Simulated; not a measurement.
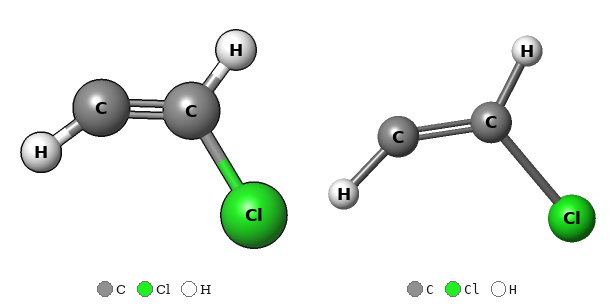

Both panels show the same species.

State: neutral, doublet. The computed structure is the end point of a PBE0-D4/def2-TZVP optimisation. No frequency run is at hand to confirm it as a minimum.

Describe the molecule.

The molecule is C2H2Cl. As SMILES it reads `[H]/[C]=C\Cl`. Among its groups: C–Cl bond. The point group is Cs. It is an open-shell species. All atoms lie on one plane. Coordination: 1 C bent; 1 C trigonal planar.

Cost: the PBE0-D4/def2-TZVP relaxation behind this (5 atoms in its input) took 17 s (wall time) on 2 threads of Arm Neoverse V1. The host was shared with other jobs. The program was a development build.
